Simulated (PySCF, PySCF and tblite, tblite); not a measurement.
# C7H10O: conformers and averaged spectra

Aim: find the conformers of C7H10O (`CC(C)[C@H]1C=CC1=O`), weigh them, and average their properties.

Programs: PySCF 2.14.0 with density-fitted response routines of our own, and tblite 0.8.0. All values are computed, except where a source is named. Atoms count from 0 throughout.

## 1. The molecule as given

18 atoms, charge 0, multiplicity 1; geometry from: MMFF94s geometry.

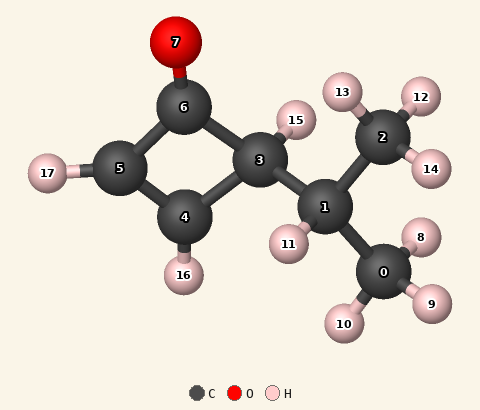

The starting geometry (carbon dark grey, oxygen red, hydrogen pink), atoms numbered.

## 2. GFN2-xTB relaxation, conformer 1

What the job is given:

```
{"job": {"xc": "GFN2-xTB", "basis": "xTB", "kind": "relax"}, "charge": 0, "multiplicity": 1}
C     -1.258800    -1.407700     0.629300
C     -0.728600    -0.092400     0.043200
C     -1.570300     1.072700     0.535200
C      0.730700     0.111200     0.487300
C      1.771600    -0.814800    -0.149400
C      2.432700     0.199000    -0.766000
C      1.516800     1.219800    -0.232400
O      1.462100     2.426500    -0.344600
H     -1.205500    -1.414300     1.725500
H     -2.317700    -1.554100     0.346600
H     -0.699600    -2.266500     0.263000
H     -0.789900    -0.149800    -1.040100
H     -1.537300     1.187100     1.631000
H     -1.236000     2.017700     0.087200
H     -2.631100     0.943900     0.250600
H      0.817800     0.186700     1.600500
H      1.921700    -1.886500    -0.124600
H      3.312700     0.227900    -1.404000
```

On the command line:

```bash
> OMP_NUM_THREADS=1 python ens_run.py task.json out
```

The driver reads the study from task.json and runs its stages one after another.

The log of the run:

```text
step      E/eV     max force
  0    -655.41750    1.392
  1    -655.46381    2.006
  2    -655.49132    0.523
  3    -655.49824    0.397
  4    -655.50297    0.136
  5    -655.50523    0.108
  6    -655.50645    0.081
  7    -655.50757    0.069
  8    -655.50829    0.053
  9    -655.50873    0.046
 10    -655.50900    0.039
 11    -655.50900    0.039
 12    -655.50912    0.035
 13    -655.50944    0.044
 14    -655.50955    0.044
 15    -655.50976    0.063
 16    -655.51009    0.066
 17    -655.51026    0.078
 18    -655.51044    0.043
 19    -655.51080    0.049
 20    -655.51104    0.053
 21    -655.51130    0.034
 22    -655.51142    0.032
 23    -655.51152    0.028
 24    -655.51162    0.032
 25    -655.51175    0.031
 26    -655.51187    0.028
 27    -655.51199    0.029
 28    -655.51212    0.028
 29    -655.51229    0.033
 30    -655.51247    0.035
 31    -655.51261    0.026
 32    -655.51268    0.014
 33    -655.51271    0.016
 34    -655.51274    0.016
 35    -655.51277    0.013
 36    -655.51280    0.014
 37    -655.51282    0.017
 38    -655.51286    0.017
 39    -655.51289    0.013
 40    -655.51292    0.014
 41    -655.51295    0.010
 42    -655.51296    0.010
 43    -655.51298    0.011
 44    -655.51301    0.014
 45    -655.51303    0.012
 46    -655.51304    0.008
 47    -655.51305    0.006
 48    -655.51305    0.006
 49    -655.51306    0.005
 50    -655.51306    0.005
 51    -655.51307    0.005
 52    -655.51307    0.005
 53    -655.51308    0.005
 54    -655.51308    0.008
 55    -655.51309    0.010
 56    -655.51311    0.010
 57    -655.51312    0.009
 58    -655.51313    0.008
 59    -655.51313    0.008
 60    -655.51314    0.008
 61    -655.51314    0.006
 62    -655.51315    0.005
 63    -655.51315    0.004
```

Gain 0.096 eV; displacement 0.05 Å root mean square.

**GFN2-xTB relaxation, conformer 2**

What the job is given:

```
{"job": {"xc": "GFN2-xTB", "basis": "xTB", "kind": "relax"}, "charge": 0, "multiplicity": 1}
C     -1.865300     0.800200     0.064800
C     -0.817100    -0.250100     0.364700
C     -0.706100    -1.256600    -0.776200
C      0.519700     0.446700     0.685300
C      1.746300    -0.450600     0.918900
C      2.446600     0.103400    -0.109800
C      1.345900     1.010900    -0.476500
O      1.211600     1.841000    -1.342600
H     -1.608700     1.380700    -0.824500
H     -2.854200     0.336000    -0.101500
H     -1.981800     1.503500     0.897900
H     -1.142000    -0.805000     1.270200
H     -0.001400    -2.047200    -0.550000
H     -1.681500    -1.729700    -0.961100
H     -0.409300    -0.759400    -1.709400
H      0.374700     1.186200     1.501900
H      1.968500    -1.224300     1.640500
H      3.445300    -0.079500    -0.504400
```

The log of the run:

```text
step      E/eV     max force
  0    -655.42526    1.385
  1    -655.47051    1.332
  2    -655.48838    0.608
  3    -655.49459    0.399
  4    -655.49845    0.169
  5    -655.50082    0.122
  6    -655.50320    0.113
  7    -655.50464    0.102
  8    -655.50592    0.080
  9    -655.50658    0.057
 10    -655.50698    0.052
 11    -655.50739    0.053
 12    -655.50803    0.085
 13    -655.50885    0.099
 14    -655.50972    0.089
 15    -655.51042    0.076
 16    -655.51096    0.054
 17    -655.51141    0.062
 18    -655.51185    0.053
 19    -655.51226    0.046
 20    -655.51263    0.041
 21    -655.51293    0.037
 22    -655.51293    0.037
 23    -655.51306    0.032
 24    -655.51327    0.032
 25    -655.51334    0.038
 26    -655.51345    0.044
 27    -655.51356    0.057
 28    -655.51363    0.027
 29    -655.51372    0.043
 30    -655.51382    0.038
 31    -655.51388    0.022
 32    -655.51394    0.018
 33    -655.51399    0.020
 34    -655.51403    0.020
 35    -655.51408    0.022
 36    -655.51416    0.027
 37    -655.51426    0.032
 38    -655.51437    0.030
 39    -655.51446    0.025
 40    -655.51456    0.025
 41    -655.51467    0.032
 42    -655.51481    0.039
 43    -655.51493    0.028
 44    -655.51502    0.021
 45    -655.51506    0.014
 46    -655.51509    0.014
 47    -655.51510    0.011
 48    -655.51511    0.009
 49    -655.51512    0.010
 50    -655.51513    0.009
 51    -655.51514    0.011
 52    -655.51516    0.009
 53    -655.51517    0.007
 54    -655.51518    0.007
 55    -655.51518    0.007
 56    -655.51519    0.007
 57    -655.51519    0.005
 58    -655.51520    0.005
 59    -655.51520    0.006
 60    -655.51521    0.005
 61    -655.51521    0.006
 62    -655.51522    0.005
 63    -655.51522    0.006
 64    -655.51523    0.006
 65    -655.51523    0.006
 66    -655.51524    0.006
 67    -655.51524    0.006
 68    -655.51525    0.005
 69    -655.51525    0.005
 70    -655.51525    0.004
```

The energy fell by 0.090 eV, and the atoms moved 0.07 Å (root mean square).

## 3. GFN2-xTB relaxation, conformer 3

What the job is given:

```
{"job": {"xc": "GFN2-xTB", "basis": "xTB", "kind": "relax"}, "charge": 0, "multiplicity": 1}
C     -1.111400     0.241500    -1.177300
C     -0.858100     0.178100     0.317400
C     -1.435900    -1.113800     0.915000
C      0.636300     0.269900     0.679400
C      1.632500    -0.617400    -0.063700
C      2.328600     0.434300    -0.569400
C      1.440900     1.422000     0.067800
O      1.409700     2.635700     0.075800
H     -2.191400     0.208700    -1.375900
H     -0.738000     1.173100    -1.601600
H     -0.660500    -0.593000    -1.713900
H     -1.371400     1.018400     0.799400
H     -0.985900    -1.999600     0.485000
H     -1.285200    -1.153500     1.992300
H     -2.526000    -1.154300     0.726200
H      0.757800     0.243100     1.793400
H      1.742300    -1.690500    -0.155200
H      3.207000     0.503500    -1.206200
```

The log of the run:

```text
step      E/eV     max force
  0    -655.42073    1.500
  1    -655.45476    2.120
  2    -655.48111    0.452
  3    -655.48711    0.369
  4    -655.49142    0.133
  5    -655.49386    0.119
  6    -655.49570    0.110
  7    -655.49780    0.101
  8    -655.49895    0.061
  9    -655.49963    0.050
 10    -655.50001    0.046
 11    -655.50041    0.048
 12    -655.50096    0.070
 13    -655.50169    0.091
 14    -655.50242    0.078
 15    -655.50300    0.049
 16    -655.50345    0.044
 17    -655.50385    0.050
 18    -655.50421    0.058
 19    -655.50451    0.045
 20    -655.50478    0.038
 21    -655.50478    0.038
 22    -655.50491    0.033
 23    -655.50516    0.042
 24    -655.50521    0.064
 25    -655.50531    0.036
 26    -655.50548    0.029
 27    -655.50554    0.032
 28    -655.50565    0.028
 29    -655.50572    0.027
 30    -655.50577    0.021
 31    -655.50583    0.018
 32    -655.50588    0.015
 33    -655.50593    0.017
 34    -655.50600    0.031
 35    -655.50609    0.040
 36    -655.50619    0.034
 37    -655.50627    0.022
 38    -655.50634    0.024
 39    -655.50642    0.029
 40    -655.50651    0.036
 41    -655.50659    0.025
 42    -655.50665    0.014
 43    -655.50668    0.013
 44    -655.50671    0.016
 45    -655.50672    0.010
 46    -655.50673    0.007
 47    -655.50674    0.009
 48    -655.50675    0.016
 49    -655.50677    0.017
 50    -655.50678    0.009
 51    -655.50679    0.008
 52    -655.50680    0.007
 53    -655.50681    0.009
 54    -655.50682    0.007
 55    -655.50682    0.005
 56    -655.50682    0.005
 57    -655.50683    0.008
 58    -655.50683    0.008
 59    -655.50684    0.004
 60    -655.50684    0.005
 61    -655.50684    0.005
 62    -655.50684    0.005
 63    -655.50685    0.004
 64    -655.50685    0.004
```

Gain 0.086 eV; displacement 0.06 Å root mean square.

## 4. Shieldings, conformer 1: wB97X-D/pcSseg-1 in acetone

What the job is given:

```
{"job": {"xc": "wB97X-D", "basis": "pcSseg-1", "solvent": "acetone", "kind": "nmr", "pop": true}, "charge": 0, "multiplicity": 1}
C     -1.264954    -1.411546     0.633148
C     -0.722732    -0.099171     0.070478
C     -1.561940     1.084992     0.543828
C      0.734170     0.102202     0.492749
C      1.776463    -0.796259    -0.142797
C      2.426786     0.187160    -0.780641
C      1.505506     1.217566    -0.260512
O      1.370785     2.400454    -0.374490
H     -1.223385    -1.403476     1.720436
H     -2.300105    -1.551024     0.330928
H     -0.686479    -2.258084     0.271312
H     -0.758543    -0.142511    -1.024692
H     -1.578487     1.127002     1.631042
H     -1.147749     2.017234     0.169411
H     -2.584940     0.991270     0.187277
H      0.800330     0.176514     1.580999
H      1.917387    -1.860662    -0.089030
H      3.289129     0.224655    -1.420970
```

The log of the run:

```text
coarse grid: 14888 points
cycle   1  E = -347.5973863418  dE =  1.525e+00  |g| = 7.908e-01  |ddm| = 3.762e+00
cycle   2  E = -347.4946283247  dE =  1.028e-01  |g| = 1.146e+00  |ddm| = 1.425e+00
cycle   3  E = -347.7226436130  dE = -2.280e-01  |g| = 6.733e-02  |ddm| = 8.639e-01
cycle   4  E = -347.7237180806  dE = -1.074e-03  |g| = 3.251e-02  |ddm| = 7.686e-02
cycle   5  E = -347.7239940506  dE = -2.760e-04  |g| = 5.763e-03  |ddm| = 3.687e-02
cycle   6  E = -347.7240076167  dE = -1.357e-05  |g| = 2.218e-03  |ddm| = 1.120e-02
cycle   7  E = -347.7240100608  dE = -2.444e-06  |g| = 8.732e-04  |ddm| = 5.258e-03
final grid: 143384 points
cycle   8  E = -347.7862352474  dE = -2.502e-04  |g| = 4.493e-03  |ddm| = 5.540e-02
cycle   9  E = -347.7862409511  dE = -5.704e-06  |g| = 2.443e-03  |ddm| = 1.048e-02
cycle  10  E = -347.7862422922  dE = -1.341e-06  |g| = 7.055e-04  |ddm| = 2.703e-03
cycle  11  E = -347.7862424537  dE = -1.615e-07  |g| = 3.844e-04  |ddm| = 1.288e-03
cycle  12  E = -347.7862424833  dE = -2.961e-08  |g| = 9.457e-05  |ddm| = 4.724e-04
cycle  13  E = -347.7862424861  dE = -2.836e-09  |g| = 4.616e-05  |ddm| = 1.543e-04
cycle  14  E = -347.7862424868  dE = -6.924e-10  |g| = 1.396e-05  |ddm| = 8.272e-05
converged SCF energy = -347.7862424868

GIAO shielding tensors (ppm)
atom      isotropic    diamagn.    paramagn.     s11        s22        s33       span
  0 C      165.096     247.806     -82.710    152.511    155.426    187.351     34.841
  1 C      150.799     245.183     -94.384    141.030    149.577    161.790     20.760
  2 C      164.303     248.323     -84.021    150.739    155.500    186.669     35.930
  3 C      113.669     251.935    -138.266     85.434    121.645    133.929     48.495
  4 C        2.462     254.826    -252.364   -143.328    -16.818    167.531    310.859
  5 C       39.994     258.411    -218.417    -55.571     52.181    123.371    178.942
  6 C      -17.846     250.334    -268.180    -89.993    -52.452     88.907    178.900
  7 O     -211.063     402.084    -613.147   -696.655   -265.803    329.270   1025.926
  8 H       31.078      30.937       0.142     27.803     29.047     36.385      8.582
  9 H       30.719      30.122       0.597     26.379     28.444     37.334     10.954
 10 H       30.468      31.131      -0.663     25.637     28.692     37.076     11.438
 11 H       30.409      33.021      -2.612     27.887     29.021     34.319      6.432
 12 H       31.080      31.222      -0.142     28.018     28.977     36.246      8.228
 13 H       30.222      31.858      -1.636     24.489     29.386     36.793     12.304
 14 H       30.735      30.363       0.371     26.439     28.368     37.397     10.958
 15 H       28.631      32.727      -4.095     27.293     28.404     30.197      2.904
 16 H       22.615      31.006      -8.392     16.739     24.262     26.844     10.105
 17 H       25.518      31.469      -5.951     24.244     24.681     27.630      3.386
```

Wall time 40 s (1 thread of Intel Xeon Platinum 8375C at 2.90GHz, shared host); peak memory 0.95 GiB.

This run: HOMO -9.16 eV, LUMO 0.40 eV; dipole 4.49 D.

## 5. Single-point energy, conformer 1: PBE0/def2-SVP in acetone

Changed since step 4:

```diff
@@ -1,2 +1,2 @@
-{"job": {"xc": "wB97X-D", "basis": "pcSseg-1", "solvent": "acetone", "kind": "nmr", "pop": true}, "charge": 0, "multiplicity": 1}
+{"job": {"xc": "PBE0", "basis": "def2-SVP", "solvent": "acetone", "kind": "sp"}, "charge": 0, "multiplicity": 1}
 C     -1.264954    -1.411546     0.633148
```

The log of the run:

```text
coarse grid: 14888 points
cycle   1  E = -347.1031108090  dE =  1.126e+00  |g| = 7.511e-01  |ddm| = 4.530e+00
cycle   2  E = -346.8551174332  dE =  2.480e-01  |g| = 1.361e+00  |ddm| = 2.273e+00
cycle   3  E = -347.2165408215  dE = -3.614e-01  |g| = 1.618e-01  |ddm| = 1.612e+00
cycle   4  E = -347.2227919411  dE = -6.251e-03  |g| = 3.938e-02  |ddm| = 2.023e-01
cycle   5  E = -347.2231451289  dE = -3.532e-04  |g| = 1.130e-02  |ddm| = 5.253e-02
cycle   6  E = -347.2231756723  dE = -3.054e-05  |g| = 3.196e-03  |ddm| = 1.705e-02
cycle   7  E = -347.2231778182  dE = -2.146e-06  |g| = 1.241e-03  |ddm| = 4.612e-03
final grid: 143384 points
cycle   8  E = -347.2822013911  dE = -2.374e-05  |g| = 1.250e-02  |ddm| = 4.533e-02
cycle   9  E = -347.2821383678  dE =  6.302e-05  |g| = 2.184e-02  |ddm| = 3.178e-02
cycle  10  E = -347.2822355380  dE = -9.717e-05  |g| = 2.413e-03  |ddm| = 2.073e-02
cycle  11  E = -347.2822368430  dE = -1.305e-06  |g| = 1.808e-04  |ddm| = 2.402e-03
cycle  12  E = -347.2822368494  dE = -6.421e-09  |g| = 9.230e-05  |ddm| = 3.396e-04
cycle  13  E = -347.2822368515  dE = -2.061e-09  |g| = 2.110e-05  |ddm| = 1.076e-04
cycle  14  E = -347.2822368516  dE = -9.391e-11  |g| = 9.177e-06  |ddm| = 3.170e-05
converged SCF energy = -347.2822368516
```

Run time: 13 s. Hardware: 1 thread of Intel Xeon Platinum 8375C at 2.90GHz, shared host; peak memory 0.67 GiB.

This run: HOMO -7.13 eV, LUMO -1.32 eV; dipole 4.19 D.

## 6. Shieldings, conformer 2: wB97X-D/pcSseg-1 in acetone

What the job is given:

```
{"job": {"xc": "wB97X-D", "basis": "pcSseg-1", "solvent": "acetone", "kind": "nmr", "pop": false}, "charge": 0, "multiplicity": 1}
C     -1.865869     0.816863     0.053432
C     -0.824235    -0.244863     0.398183
C     -0.668487    -1.238000    -0.750928
C      0.510960     0.433211     0.718763
C      1.729508    -0.450427     0.890460
C      2.407792     0.056569    -0.148834
C      1.315923     0.993282    -0.484472
O      1.111244     1.825684    -1.318614
H     -1.530925     1.403681    -0.798046
H     -2.814835     0.349326    -0.198169
H     -2.026158     1.488734     0.893797
H     -1.150787    -0.790804     1.292344
H      0.067785    -2.001540    -0.507413
H     -1.617454    -1.727600    -0.956305
H     -0.345068    -0.723827    -1.653643
H      0.372330     1.163640     1.520142
H      1.943215    -1.217232     1.613356
H      3.376302    -0.130380    -0.575708
```

The log of the run:

```text
coarse grid: 14888 points
cycle   1  E = -347.5951033843  dE =  1.534e+00  |g| = 7.914e-01  |ddm| = 3.767e+00
cycle   2  E = -347.4921484720  dE =  1.030e-01  |g| = 1.147e+00  |ddm| = 1.434e+00
cycle   3  E = -347.7204243407  dE = -2.283e-01  |g| = 7.009e-02  |ddm| = 8.717e-01
cycle   4  E = -347.7215578347  dE = -1.133e-03  |g| = 3.348e-02  |ddm| = 7.898e-02
cycle   5  E = -347.7218479567  dE = -2.901e-04  |g| = 5.562e-03  |ddm| = 3.809e-02
cycle   6  E = -347.7218608709  dE = -1.291e-05  |g| = 2.140e-03  |ddm| = 1.132e-02
cycle   7  E = -347.7218631146  dE = -2.244e-06  |g| = 9.315e-04  |ddm| = 4.935e-03
final grid: 143384 points
cycle   8  E = -347.7848533715  dE = -2.210e-04  |g| = 4.341e-03  |ddm| = 5.733e-02
cycle   9  E = -347.7848580954  dE = -4.724e-06  |g| = 3.020e-03  |ddm| = 9.790e-03
cycle  10  E = -347.7848600353  dE = -1.940e-06  |g| = 8.702e-04  |ddm| = 3.078e-03
cycle  11  E = -347.7848601956  dE = -1.602e-07  |g| = 6.340e-04  |ddm| = 1.142e-03
cycle  12  E = -347.7848602693  dE = -7.373e-08  |g| = 7.590e-05  |ddm| = 6.648e-04
cycle  13  E = -347.7848602732  dE = -3.864e-09  |g| = 4.040e-05  |ddm| = 2.289e-04
cycle  14  E = -347.7848602740  dE = -8.306e-10  |g| = 1.465e-05  |ddm| = 8.900e-05
converged SCF energy = -347.7848602740

GIAO shielding tensors (ppm)
atom      isotropic    diamagn.    paramagn.     s11        s22        s33       span
  0 C      164.269     248.197     -83.928    148.679    157.555    186.573     37.894
  1 C      156.521     245.463     -88.942    152.341    155.567    161.654      9.313
  2 C      166.698     249.237     -82.540    155.195    163.415    181.483     26.287
  3 C      115.091     251.601    -136.509     89.730    123.627    131.917     42.187
  4 C        1.477     255.680    -254.203   -142.514    -18.739    165.684    308.197
  5 C       39.742     257.901    -218.159    -55.374     50.525    124.077    179.451
  6 C      -18.066     249.230    -267.295    -90.226    -53.532     89.562    179.788
  7 O     -220.331     402.811    -623.142   -722.245   -267.692    328.944   1051.189
  8 H       30.683      31.674      -0.991     25.995     30.054     36.000     10.004
  9 H       30.752      29.997       0.755     26.365     28.490     37.402     11.036
 10 H       30.617      30.442       0.175     26.735     27.963     37.154     10.420
 11 H       29.894      32.172      -2.278     26.506     27.310     35.867      9.361
 12 H       30.805      31.307      -0.502     26.054     29.518     36.842     10.788
 13 H       30.754      30.392       0.363     26.667     28.426     37.170     10.503
 14 H       31.278      31.798      -0.520     27.765     30.115     35.953      8.188
 15 H       28.063      32.228      -4.165     25.529     27.987     30.672      5.143
 16 H       22.774      31.289      -8.515     17.316     24.828     26.178      8.862
 17 H       25.575      31.396      -5.821     24.227     24.783     27.715      3.488
```

It took 37 s on 1 thread of Intel Xeon Platinum 8375C at 2.90GHz, shared host; peak memory 0.98 GiB.

In short: HOMO -9.15 eV, LUMO 0.40 eV; dipole 4.55 D.

## 7. Single-point energy, conformer 2: PBE0/def2-SVP in acetone

Changed since step 6:

```diff
@@ -1,2 +1,2 @@
-{"job": {"xc": "wB97X-D", "basis": "pcSseg-1", "solvent": "acetone", "kind": "nmr", "pop": false}, "charge": 0, "multiplicity": 1}
+{"job": {"xc": "PBE0", "basis": "def2-SVP", "solvent": "acetone", "kind": "sp"}, "charge": 0, "multiplicity": 1}
 C     -1.865869     0.816863     0.053432
```

The log of the run:

```text
coarse grid: 14888 points
cycle   1  E = -347.1017147079  dE =  1.132e+00  |g| = 7.511e-01  |ddm| = 4.570e+00
cycle   2  E = -346.8570342219  dE =  2.447e-01  |g| = 1.355e+00  |ddm| = 2.357e+00
cycle   3  E = -347.2146633902  dE = -3.576e-01  |g| = 1.664e-01  |ddm| = 1.681e+00
cycle   4  E = -347.2212273314  dE = -6.564e-03  |g| = 4.016e-02  |ddm| = 2.124e-01
cycle   5  E = -347.2215981972  dE = -3.709e-04  |g| = 1.035e-02  |ddm| = 5.454e-02
cycle   6  E = -347.2216229222  dE = -2.472e-05  |g| = 3.365e-03  |ddm| = 1.582e-02
cycle   7  E = -347.2216254551  dE = -2.533e-06  |g| = 1.102e-03  |ddm| = 5.043e-03
final grid: 143384 points
cycle   8  E = -347.2811098994  dE = -2.660e-05  |g| = 1.282e-02  |ddm| = 4.484e-02
cycle   9  E = -347.2810393909  dE =  7.051e-05  |g| = 2.288e-02  |ddm| = 3.305e-02
cycle  10  E = -347.2811455500  dE = -1.062e-04  |g| = 2.301e-03  |ddm| = 2.228e-02
cycle  11  E = -347.2811467465  dE = -1.197e-06  |g| = 2.015e-04  |ddm| = 2.326e-03
cycle  12  E = -347.2811467547  dE = -8.143e-09  |g| = 8.972e-05  |ddm| = 3.648e-04
cycle  13  E = -347.2811467566  dE = -1.896e-09  |g| = 2.939e-05  |ddm| = 1.185e-04
cycle  14  E = -347.2811467568  dE = -1.949e-10  |g| = 8.847e-06  |ddm| = 4.382e-05
converged SCF energy = -347.2811467568
```

Wall time 13 s (1 thread of Intel Xeon Platinum 8375C at 2.90GHz, shared host); peak memory 0.67 GiB.

This run: HOMO -7.12 eV, LUMO -1.31 eV; dipole 4.23 D.

[end of part 1 of 2]
